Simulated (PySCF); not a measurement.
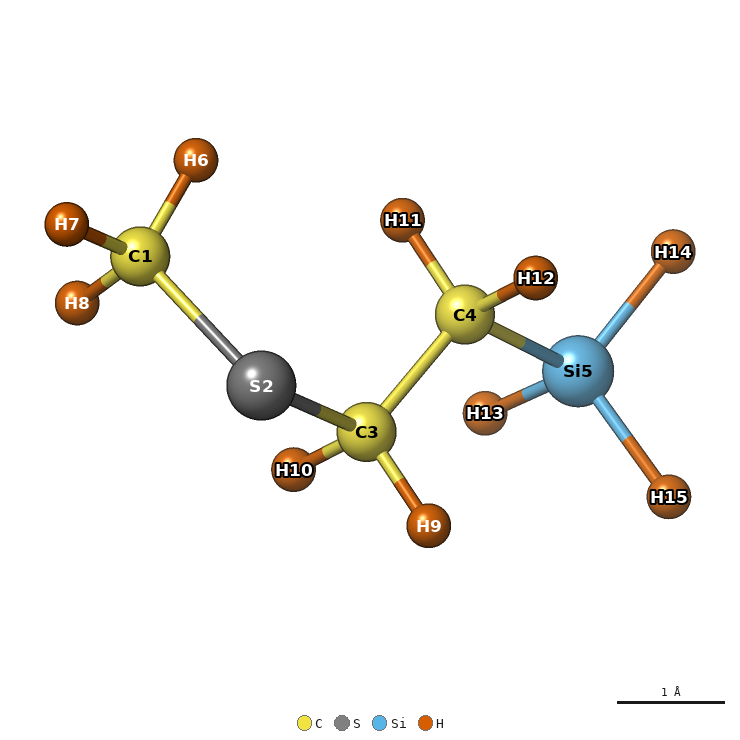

The geometry was computed by an optimisation with PBE0-D3(BJ)/def2-SVP. No frequency run is at hand to confirm it as a minimum.

**How are the neighbours of atom 2 arranged?**

S2 has 2 neighbours (C1 at 1.80, C3 at 1.82 Å); the arrangement is bent.

**How are the neighbours of atom 5 arranged?**

Si5 has 4 neighbours (C4 at 1.89, H13 at 1.50, H14 at 1.49, H15 at 1.50 Å); the arrangement is tetrahedral.

**Describe the coordination of atom 1.**

C1 has 4 neighbours (S2 at 1.80, H6 at 1.10, H7 at 1.10, H8 at 1.10 Å); the arrangement is tetrahedral.

**Describe the coordination of atom 4.**

C4 has 4 neighbours (C3 at 1.52, Si5 at 1.89, H11 at 1.10, H12 at 1.10 Å); the arrangement is tetrahedral.

**What is the dihedral angle C1–S2–C3–C4?**

69° in size, that is gauche.

Timing: the PBE0-D3(BJ)/def2-SVP geometry optimisation behind this (15 atoms in its input) took 22 s of wall time on one thread of Arm Neoverse V2, with a peak memory of 0.49 GiB. The host was shared, so the time is rough.
